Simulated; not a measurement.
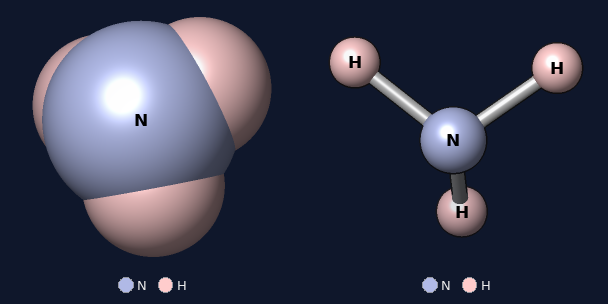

(Drawn from a calculation with the program.)

Both panels show the same species.

What is the molecular formula?

Answer. NH3, 4 atoms: 1 nitrogen and 3 hydrogen.

How many sets of symmetry-equivalent atoms are there?

Answer. 2: 1 N, 3 H.

How many bonds of each kind are drawn?

Answer. 3 N–H. Sticks follow a distance rule.

Which point group does it belong to?

Answer. C3v.

The PBE0-D4/def2-TZVP relaxation behind this (4 atoms in its input) took 3.4 s on 4 threads of Intel Xeon at 2.5 GHz. The host was shared, so the time is rough. The program was a development build.
